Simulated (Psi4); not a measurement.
# Run report: P₃H₃, property calculation

P₃H₃, multiplicity 3, SMILES [pH]1[pH][pH]1, computed with M06/may-cc-pVTZ, UKS (Psi4 1.11).

The geometry is that of the parent species in another charge or spin state. The geometry comes from this level: GFN2-xTB.

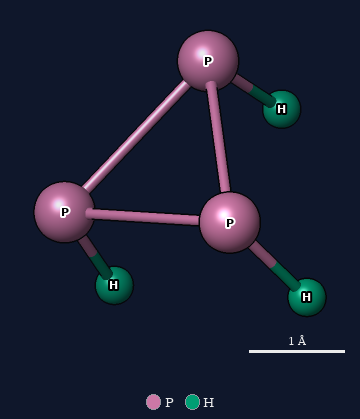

Figure 1. The structure as given in the input (ball-and-stick view, seen at a tilt).

Input file (calc.py)
```python
import psi4

psi4.set_memory('1600 MB')
psi4.set_num_threads(1)
psi4.core.set_output_file('h3p3.out', False)

molecule = psi4.geometry("""
0 3
P     -0.883160    -1.010910    -0.530650
P      1.264940    -0.613230    -0.328840
P     -0.065040    -0.357260     1.397420
H     -1.258410     0.252050    -1.006560
H      1.246420     0.715670    -0.771860
H     -0.304750     1.013670     1.240500
no_reorient
no_com
""")

psi4.set_options({
    'basis': 'may-cc-pVTZ',
    'reference': 'uks',
    'scf_type': 'df',
})

e, wfn = psi4.energy('m06', molecule=molecule, return_wfn=True)
psi4.oeprop(wfn, 'MBIS_CHARGES', 'LOWDIN_CHARGES', 'ESP_AT_NUCLEI')
print(f'm06 energy: {e:.10f} Eh')
```

Hardware: 1 thread of Intel Xeon @ 2.50GHz (Skylake/Cascade Lake), 16 GiB of memory available, shared host.

Launched with:
```bash
python calc.py
```

The program's output
```
=> Loading Basis Set <=

    Name: MAY-CC-PVTZ
    Role: ORBITAL
    Keyword: BASIS

         ---------------------------------------------------------
                                   SCF
                              UKS Reference
                        1 Threads,   1525 MiB Core
         ---------------------------------------------------------

  ==> Geometry <==

    Molecular point group: c1
    Full point group: C1

    Geometry (in Angstrom), charge = 0, multiplicity = 3:

       Center              X                  Y                   Z               Mass
    ------------   -----------------  -----------------  -----------------  -----------------
         P           -0.883160000000    -1.010910000000    -0.530650000000    30.973761998420
         P            1.264940000000    -0.613230000000    -0.328840000000    30.973761998420
         P           -0.065040000000    -0.357260000000     1.397420000000    30.973761998420
         H           -1.258410000000     0.252050000000    -1.006560000000     1.007825032230
         H            1.246420000000     0.715670000000    -0.771860000000     1.007825032230
         H           -0.304750000000     1.013670000000     1.240500000000     1.007825032230

  Running in c1 symmetry.

  Rotational constants: A =      0.13612  B =      0.13610  C =      0.10827 [cm^-1]
  Rotational constants: A =   4080.72852  B =   4080.05430  C =   3245.91130 [MHz]
  Nuclear repulsion =  197.727106460152783

  Charge       = 0
  Multiplicity = 3
  Electrons    = 48
  Nalpha       = 25
  Nbeta        = 23

  ==> Algorithm <==

  SCF Algorithm Type is DF.
  DIIS enabled.
  MOM disabled.
  Fractional occupation disabled.
  Guess Type is SAD.
  Energy threshold   = 1.00e-06
  Density threshold  = 1.00e-06
  Integral threshold = 1.00e-12

  ==> Primary Basis <==

  Basis Set: MAY-CC-PVTZ
    Blend: MAY-CC-PVTZ
    Number of shells: 60
    Number of basis functions: 156
    Number of Cartesian functions: 174
    Spherical Harmonics?: true
    Max angular momentum: 3

  ==> DFT Potential <==

   => LibXC <=

    Version 7.1.2

   => Composite Functional: M06 <=

    Deriv               =              1
    GGA                 =           TRUE
    Meta                =           TRUE

    Exchange Hybrid     =           TRUE
    MP2 Hybrid          =          FALSE

   => Exchange Functionals <=

    1.0000   XC_HYB_MGGA_X_M06

   => Exact (HF) Exchange <=

    0.2700               HF

   => Correlation Functionals <=

    1.0000    XC_MGGA_C_M06

   => LibXC Density Thresholds  <==

    XC_MGGA_C_M06:  1.00E-12
    XC_HYB_MGGA_X_M06:  1.00E-15

   => Molecular Quadrature <=

    Radial Scheme          =       TREUTLER
    Pruning Scheme         =           NONE
    Nuclear Scheme         =       TREUTLER

    Blocking Scheme        =         OCTREE
    BS radius alpha        =              1
    Pruning alpha          =              1
    Radial Points          =             75
    Spherical Points       =            302
    Total Points           =         131510
    Total Blocks           =           1045
    Max Points             =            256
    Max Functions          =            156
    Weights Tolerance      =       1.00E-15

   => Loading Basis Set <=

    Name: (MAY-CC-PVTZ AUX)
    Role: JKFIT
    Keyword: DF_BASIS_SCF

  ==> Integral Setup <==

  DFHelper Memory: AOs need 0.094 GiB; user supplied 0.094 GiB.
  SCF_SUBTYPE=INCORE selected. In-core MEM_DF algorithm will be used.
  Using in-core AOs.

  ==> MemDFJK: Density-Fitted J/K Matrices <==

    J tasked:                   Yes
    K tasked:                   Yes
    wK tasked:                   No
    Memory [MiB]:                96
    Algorithm:                 Core
    Schwarz Cutoff:           1E-12
    Mask sparsity (%):       0.0000
    Fitting Condition:        1E-10

   => Auxiliary Basis Set <=

  Basis Set: (MAY-CC-PVTZ AUX)
    Blend: MAY-CC-PVTZ-JKFIT
    Number of shells: 150
    Number of basis functions: 480
    Number of Cartesian functions: 570
    Spherical Harmonics?: true
    Max angular momentum: 4

  Cached 50.0% of DFT collocation blocks in 0.688 [GiB].

  Minimum eigenvalue in the overlap matrix is 1.0830107230E-03.
  Reciprocal condition number of the overlap matrix is 1.3232899135E-04.
    Using symmetric orthogonalization.

  ==> Pre-Iterations <==

  SCF Guess: Superposition of Atomic Densities via on-the-fly atomic UHF (no occupation information).

   -------------------------
    Irrep   Nso     Nmo
   -------------------------
     A        156     156
   -------------------------
    Total     156     156
   -------------------------

  ==> Iterations <==

                           Total Energy        Delta E     RMS |[F,P]|

   @DF-UKS iter SAD: -1025.72632980599451   -1.02573e+03   0.00000e+00
   @DF-UKS iter   1: -1025.58137939252811    1.44950e-01   3.00236e-03 DIIS/ADIIS
   @DF-UKS iter   2: -1025.51766541809002    6.37140e-02   3.25645e-03 DIIS/ADIIS
   @DF-UKS iter   3: -1025.67270299824327   -1.55038e-01   1.02470e-03 DIIS/ADIIS
   @DF-UKS iter   4: -1025.68939150747769   -1.66885e-02   4.30393e-04 DIIS/ADIIS
   @DF-UKS iter   5: -1025.69273980136222   -3.34829e-03   1.13951e-04 DIIS/ADIIS
   @DF-UKS iter   6: -1025.69305327703387   -3.13476e-04   4.57509e-05 DIIS
   @DF-UKS iter   7: -1025.69312370421039   -7.04272e-05   2.13856e-05 DIIS
   @DF-UKS iter   8: -1025.69316128366586   -3.75795e-05   1.47381e-05 DIIS
   @DF-UKS iter   9: -1025.69317873145405   -1.74478e-05   8.10015e-06 DIIS
   @DF-UKS iter  10: -1025.69318916285692   -1.04314e-05   5.16531e-06 DIIS
   @DF-UKS iter  11: -1025.69319859953953   -9.43668e-06   3.25746e-06 DIIS
   @DF-UKS iter  12: -1025.69320440307479   -5.80354e-06   1.73389e-06 DIIS
   @DF-UKS iter  13: -1025.69320597172168   -1.56865e-06   7.98918e-07 DIIS
   @DF-UKS iter  14: -1025.69320616207688   -1.90355e-07   5.77600e-07 DIIS
  Energy and wave function converged.

  ==> Post-Iterations <==

   Electrons on quadrature grid:
      Nalpha   =   25.0000302330 ; deviation = 3.023e-05
      Nbeta    =   23.0000249380 ; deviation = 2.494e-05
      Ntotal   =   48.0000551709 ; deviation = 5.517e-05

   @Spin Contamination Metric:   1.037271815E-02
   @S^2 Expected:                2.000000000E+00
   @S^2 Observed:                2.010372718E+00
   @S   Expected:                1.000000000E+00
   @S   Observed:                1.000000000E+00

    Orbital Energies [Eh]
    ---------------------

    Alpha Occupied:

       1A    -77.276520     2A    -77.273704     3A    -77.273041
       4A     -6.678810     5A     -6.675947     6A     -6.675307
       7A     -4.801563     8A     -4.797927     9A     -4.797824
      10A     -4.797125    11A     -4.795806    12A     -4.795306
      13A     -4.795162    14A     -4.792073    15A     -4.791398
      16A     -0.776775    17A     -0.598749    18A     -0.597266
      19A     -0.465545    20A     -0.356688    21A     -0.353927
      22A     -0.342237    23A     -0.298328    24A     -0.282873
      25A     -0.102305

    Alpha Virtual:

      26A     -0.046009    27A     -0.040823    28A     -0.040206
      29A     -0.011582    30A     -0.008859    31A      0.007677
      32A      0.009974    33A      0.012453    34A      0.012556
      35A      0.020487    36A      0.022475    37A      0.050559
      38A      0.060315    39A      0.077456    40A      0.078943
      41A      0.149467    42A      0.153093    43A      0.153650
      44A      0.174969    45A      0.203988    46A      0.211208
      47A      0.250767    48A      0.264569    49A      0.266875
      50A      0.320357    51A      0.324475    52A      0.343638
      53A      0.348017    54A      0.352582    55A      0.383830
      56A      0.392402    57A      0.407247    58A      0.409367
      59A      0.409622    60A      0.457912    61A      0.458701
      62A      0.493006    63A      0.517615    64A      0.521154
      65A      0.521611    66A      0.528885    67A      0.651734
      68A      0.680620    69A      0.682113    70A      0.742765
      71A      0.756149    72A      0.762502    73A      0.804131
      74A      0.846040    75A      0.846115    76A      0.929091
      77A      0.955755    78A      0.956691    79A      1.045844
      80A      1.080231    81A      1.090420    82A      1.094310
      83A      1.159025    84A      1.168813    85A      1.194388
      86A      1.230024    87A      1.230692    88A      1.277880
      89A      1.286715    90A      1.296633    91A      1.305124
      92A      1.350881    93A      1.351268    94A      1.409920
      95A      1.413358    96A      1.413894    97A      1.415423
      98A      1.470376    99A      1.472388   100A      1.486563
     101A      1.496357   102A      1.497803   103A      1.537461
     104A      1.583614   105A      1.588667   106A      1.662879
     107A      1.744987   108A      1.751160   109A      1.763781
     110A      1.780715   111A      1.783893   112A      1.785871
     113A      1.829940   114A      1.834377   115A      1.911562
     116A      1.990429   117A      1.990920   118A      2.118721
     119A      2.170227   120A      2.178557   121A      2.185804
     122A      2.295413   123A      2.302599   124A      2.800429
     125A      2.801122   126A      2.837601   127A      2.840764
     128A      2.958699   129A      2.961903   130A      3.272581
     131A      3.298862   132A      3.299253   133A      3.335783
     134A      3.335978   135A      3.380012   136A      3.457291
     137A      3.610993   138A      3.613542   139A      3.674806
     140A      3.746004   141A      3.747202   142A      3.801455
     143A      3.878681   144A      3.882122   145A      3.930594
     146A      3.931773   147A      3.940619   148A      4.040239
     149A      4.086966   150A      4.088319   151A      4.184637
     152A      4.242887   153A      4.245314   154A      5.015995
     155A      5.183059   156A      5.184676

    Beta Occupied:

       1A    -77.273775     2A    -77.271128     3A    -77.270502
       4A     -6.675752     5A     -6.672877     6A     -6.672263
       7A     -4.797775     8A     -4.794132     9A     -4.793932
      10A     -4.793402    11A     -4.790305    12A     -4.789802
      13A     -4.789540    14A     -4.787743    15A     -4.787270
      16A     -0.758279    17A     -0.572280    18A     -0.571394
      19A     -0.458017    20A     -0.335474    21A     -0.333582
      22A     -0.314888    23A     -0.258955

    Beta Virtual:

      24A     -0.193078    25A     -0.039136    26A     -0.025956
      27A     -0.025656    28A     -0.008183    29A     -0.002653
      30A      0.007738    31A      0.026393    32A      0.026992
      33A      0.028447    34A      0.031283    35A      0.044405
      36A      0.045440    37A      0.067758    38A      0.080292
      39A      0.088223    40A      0.088761    41A      0.164679
      42A      0.170090    43A      0.170916    44A      0.187075
      45A      0.225049    46A      0.227161    47A      0.258279
      48A      0.272007    49A      0.272442    50A      0.329575
      51A      0.330556    52A      0.352419    53A      0.353742
      54A      0.360578    55A      0.398183    56A      0.404896
      57A      0.421367    58A      0.421763    59A      0.425771
      60A      0.470732    61A      0.471683    62A      0.497079
      63A      0.534285    64A      0.535578    65A      0.544835
      66A      0.545431    67A      0.661346    68A      0.685314
      69A      0.686486    70A      0.760517    71A      0.761765
      72A      0.766171    73A      0.807137    74A      0.847089
      75A      0.847471    76A      0.937020    77A      0.958126
      78A      0.959025    79A      1.059130    80A      1.099566
      81A      1.104387    82A      1.106638    83A      1.176825
      84A      1.178113    85A      1.212529    86A      1.240070
      87A      1.247020    88A      1.287010    89A      1.305073
      90A      1.319262    91A      1.321833    92A      1.364835
      93A      1.367257    94A      1.430035    95A      1.432685
      96A      1.435970    97A      1.442866    98A      1.492815
      99A      1.498799   100A      1.500858   101A      1.510381
     102A      1.511395   103A      1.549958   104A      1.608019
     105A      1.609881   106A      1.689941   107A      1.763825
     108A      1.764887   109A      1.780756   110A      1.814504
     111A      1.821177   112A      1.823950   113A      1.865527
     114A      1.870378   115A      1.939824   116A      2.009496
     117A      2.010307   118A      2.127908   119A      2.204462
     120A      2.207311   121A      2.211534   122A      2.312947
     123A      2.317001   124A      2.787534   125A      2.828276
     126A      2.829668   127A      2.848370   128A      2.978862
     129A      2.984218   130A      3.282686   131A      3.309102
     132A      3.309680   133A      3.343797   134A      3.344018
     135A      3.392473   136A      3.434079   137A      3.568465
     138A      3.568885   139A      3.630991   140A      3.706902
     141A      3.708394   142A      3.784452   143A      3.882762
     144A      3.883419   145A      3.930579   146A      3.933310
     147A      3.945302   148A      4.037243   149A      4.082889
     150A      4.084156   151A      4.162058   152A      4.218259
     153A      4.219761   154A      5.031332   155A      5.198891
     156A      5.203048

    Final Occupation by Irrep:
              A
    DOCC [    23 ]
    SOCC [     2 ]
    NA   [    25 ]
    NB   [    23 ]

  @DF-UKS Final Energy: -1025.69320616207688

   => Energetics <=

    Nuclear Repulsion Energy =            197.7271064601527826
    One-Electron Energy =               -1811.5407173577211779
    Two-Electron Energy =                 640.3214525754178794
    DFT Exchange-Correlation Energy =     -52.2010478399262823
    Empirical Dispersion Energy =           0.0000000000000000
    VV10 Nonlocal Energy =                  0.0000000000000000
    Total Energy =                      -1025.6932061620768764

  UHF NO Occupations:
  HONO-2 :   23  A 1.9976246
  HONO-1 :   24  A 1.0000000
  HONO-0 :   25  A 1.0000000
  LUNO+0 :   26  A 0.0023754
  LUNO+1 :   27  A 0.0011501
  LUNO+2 :   28  A 0.0005180
  LUNO+3 :   29  A 0.0004126

Computation Completed

Properties will be evaluated at   0.000000,   0.000000,   0.000000 [a0]

Properties computed using the SCF density matrix

 Multipole Moments:

 ------------------------------------------------------------------------------------
     Multipole            Electronic (a.u.)      Nuclear  (a.u.)        Total (a.u.)
 ------------------------------------------------------------------------------------

 L = 1.  Multiply by 2.5417464519 to convert [e a0] to [Debye]
 Dipole X            :         -8.6192940            8.3797259           -0.2395680
 Dipole Y            :         52.8858812          -52.4202657            0.4656155
 Dipole Z            :        -14.5103633           14.2315841           -0.2787791
 Magnitude           :                                                    0.5932187

 ------------------------------------------------------------------------------------

	total time  =         61 seconds =       1.02 minutes

Properties will be evaluated at   0.000000,   0.000000,   0.000000 [a0]
OEProp: No title given, name of density matrix used for the following properties is 'SCF alpha density'

 Electrostatic potentials at the nuclear coordinates:
 ---------------------------------------------
   Center     Electrostatic Potential (a.u.)
 ---------------------------------------------
    1  P           -54.126709542086
    2  P           -54.131237850357
    3  P           -54.132054121713
    4  H            -1.056971471951
    5  H            -1.065238206539
    6  H            -1.066096912718
 ---------------------------------------------
  Lowdin Charges: (a.u.)
   Center  Symbol    Alpha    Beta     Spin     Total
       1     P     7.77692  7.12597  0.65095  0.09711
       2     P     7.78434  7.14074  0.64360  0.07492
       3     P     7.78359  7.14431  0.63929  0.07210
       4     H     0.55149  0.52526  0.02623 -0.07675
       5     H     0.55174  0.53152  0.02022 -0.08326
       6     H     0.55191  0.53220  0.01971 -0.08411

  Total alpha = 25.00000, Total beta = 23.00000, Total charge = -0.00000
  ==> Computing MBIS Charges <==

  Electron Count from Grid (Expected Number): 48.00006 (48.00000)
  Difference:  0.00006

  MBIS Charges: (a.u.)
   Center  Symbol  Z      Pop.       Charge
      1       P   15   15.052640   -0.052640
      2       P   15   15.051354   -0.051354
      3       P   15   15.052555   -0.052555
      4       H    1    0.941547    0.058453
      5       H    1    0.950553    0.049447
      6       H    1    0.951406    0.048594

  MBIS Dipoles: [e a0]
   Center  Symbol  Z        X           Y           Z
      1       P   15   -0.134082   -0.171901   -0.081854
      2       P   15    0.032626   -0.007191   -0.048107
      3       P   15   -0.036328    0.015908    0.026257
      4       H    1   -0.015481    0.083241   -0.023020
      5       H    1   -0.001986    0.081096   -0.016380
      6       H    1   -0.005338    0.081031   -0.012174

  MBIS Quadrupoles: [e a0^2]
   Center  Symbol  Z      XX        XY        XZ        YY        YZ        ZZ
      1       P   15   -10.2975   -0.1562    0.2714   -9.9501   -0.1916   -10.3574
      2       P   15   -10.6722    0.2242   -0.1184   -9.8674   -0.0585   -10.1850
      3       P   15   -10.2422    0.0203   -0.1771   -9.8189    0.1288   -10.6833
      4       H    1   -0.6007    0.0066    0.0081   -0.5908    0.0024   -0.6059
      5       H    1   -0.5947   -0.0056   -0.0059   -0.5969    0.0036   -0.5962
      6       H    1   -0.5973    0.0014   -0.0052   -0.5993   -0.0039   -0.5899

  MBIS Octupoles: [e a0^3]
   Center  Symbol  Z      XXX       XXY       XXZ       XYY       XYZ       XZZ       YYY       YYZ       YZZ       ZZZ
      1       P   15   -1.4269   -0.5817   -0.4729    0.1760   -0.4276   -0.4784   -1.6163    0.3320   -0.5633   -0.7632
      2       P   15    1.2244    0.3494   -0.3791   -0.0513    0.1766    0.5223   -1.1802    0.6559   -0.0916   -0.5005
      3       P   15   -0.1041    0.2995    0.4311    0.4424    0.0394   -0.2567   -1.4101    0.1171    0.5782    1.1649
      4       H    1   -0.0416    0.0431   -0.0187   -0.0021   -0.0111   -0.0123    0.1061   -0.0005    0.0442   -0.0470
      5       H    1    0.0117    0.0512   -0.0158   -0.0014    0.0026    0.0016    0.0937    0.0082    0.0423   -0.0124
      6       H    1    0.0048    0.0447   -0.0096    0.0081    0.0015   -0.0052    0.0865   -0.0020    0.0530   -0.0060

  MBIS Radial Moments:
   Center  Symbol  Z      [a0^2]      [a0^3]      [a0^4]
      1       P   15   30.604924   87.852768   312.242060
      2       P   15   30.724657   88.584437   316.274073
      3       P   15   30.744350   88.678476   316.725421
      4       H    1    1.797483    3.512607    8.214621
      5       H    1    1.787852    3.461742    8.024279
      6       H    1    1.786607    3.455921    8.003018

  MBIS Valence Widths: [a0]
   Center  Symbol  Z     Width
      1       P   15    0.637126
      2       P   15    0.638719
      3       P   15    0.638889
      4       H    1    0.403255
      5       H    1    0.400642
      6       H    1    0.400361

  MBIS Valence Charges: (a.u.)
   Center  Symbol  Z     Charge
      1       P   15   -6.098822
      2       P   15   -6.085650
      3       P   15   -6.085879
      4       H    1   -0.941547
      5       H    1   -0.950553
      6       H    1   -0.951406
```

Standard output
```
m06 energy: -1025.6932061621 Eh
```

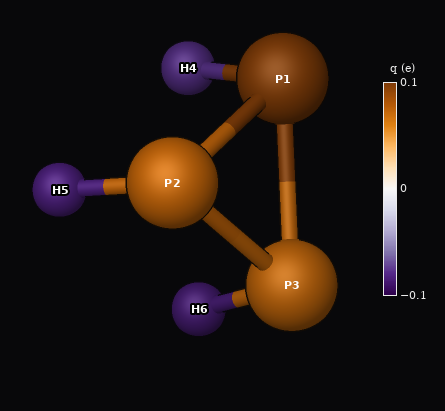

Figure 2. Löwdin charges, as the colour of each atom (ball-and-stick view, seen at a tilt; atoms are numbered from 1 in the order of the input). By element: P +0.07 to +0.10 and H −0.08 e.

Results in brief

```tsv
quantity	value
outcome	converged
total energy	−1025.693206 hartree
basis functions	156
⟨S²⟩	2.010
dipole moment	1.51 D
wall time	69 s
peak memory	1.1 GiB
```
